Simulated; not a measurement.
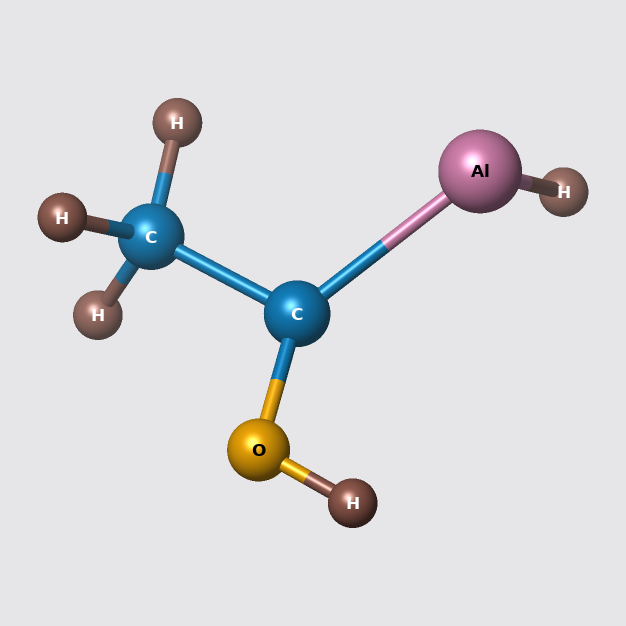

The picture shows a molecular structure as a ball-and-stick model. Every bond is drawn as one stick, whatever its order.

The geometry was computed by an optimisation with PBE0-D4/def2-TZVP. No frequency run is at hand to confirm it as a minimum.

What is the molecular formula?

Answer. C₂H₅AlO, 9 atoms: 2 carbon, 5 hydrogen, 1 aluminium and 1 oxygen.

How many sets of symmetry-equivalent atoms are there?

Answer. 9: 1 C, 1 C, 1 O, 1 Al, 1 H, 1 H, 1 H, 1 H, 1 H.

The parts below concern this one geometry. Atoms keep their numbers from picture to picture.

Dipole moment

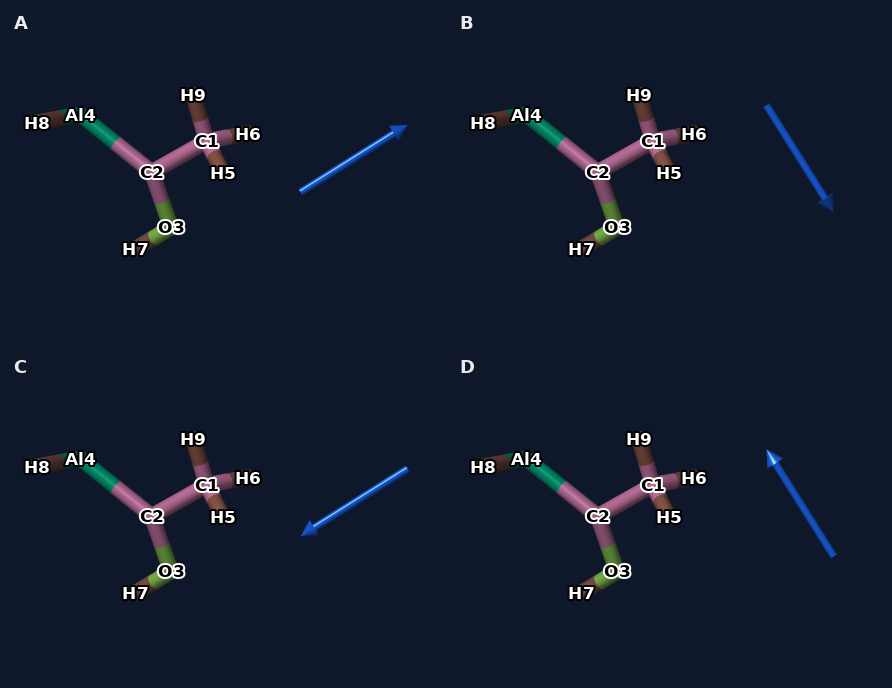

The same molecule four times, each with an arrow. No frequency run is at hand to confirm it as a minimum. Level of theory: RKS PBE0-D4/def2-TZVP.

Which arrow points along the dipole moment, from the negative to the positive end?

Answer. B. The dipole moment is 1.96 D; it points from the side of H8 to the side of O3, H7 (the outermost atoms at the two ends).

Electronic properties

No frequency run is at hand to confirm it as a minimum. Level of theory: RKS PBE0-D4/def2-TZVPP.

Computed properties:

- HOMO energy (Kohn–Sham orbital): −5.03 eV
- LUMO energy (Kohn–Sham orbital): −1.92 eV
- HOMO–LUMO gap: 3.12 eV
- dispersion correction: −13.6 kJ/mol

Charges

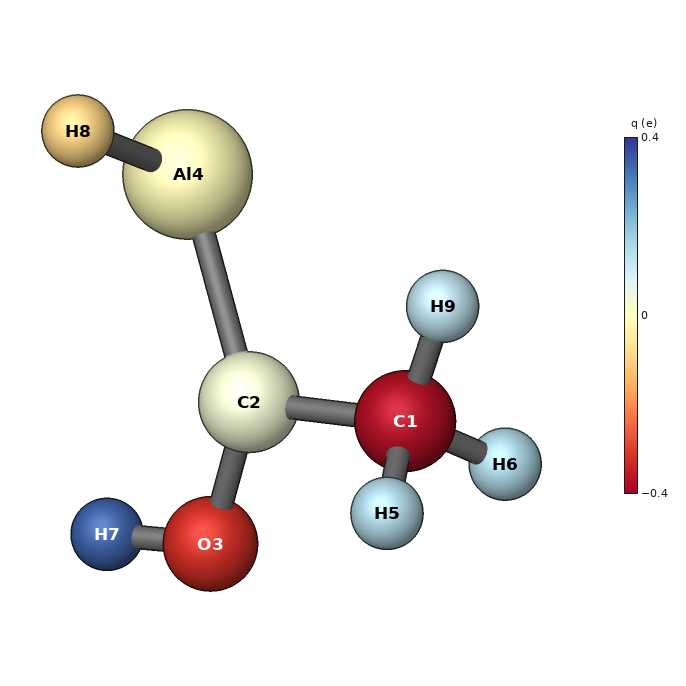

Atoms are coloured by their Mulliken charges. No frequency run is at hand to confirm it as a minimum. Level of theory: RKS PBE0-D4/def2-TZVP.

Which atom carries the highest charge (most positive or least negative)?

Answer. H7 (0.34 e).

And the lowest?

Answer. C1 (−0.37 e).

List the Mulliken charges.

```tsv
atom	value (e)
C1	−0.37
C2	0.03
O3	−0.32
Al4	−0.01
H5	0.15
H6	0.15
H7	0.34
H8	−0.10
H9	0.13
```

Mulliken values depend strongly on the basis set and can even reverse the polarity of a bond.

Wall-clock times with 9 atoms in the input: PBE0-D4/def2-TZVPP, 3.2 s; PBE0-D4/def2-TZVP, 26 s. They ran on 2 threads of Arm Neoverse V1. Launch command: `dft run in.yaml --threads 2 --pin off --events-out ev --progress --plain --max-ram 4352MiB`. The times give a sense of scale, and aren't a controlled comparison. The hosts were shared, and the program was a development build.
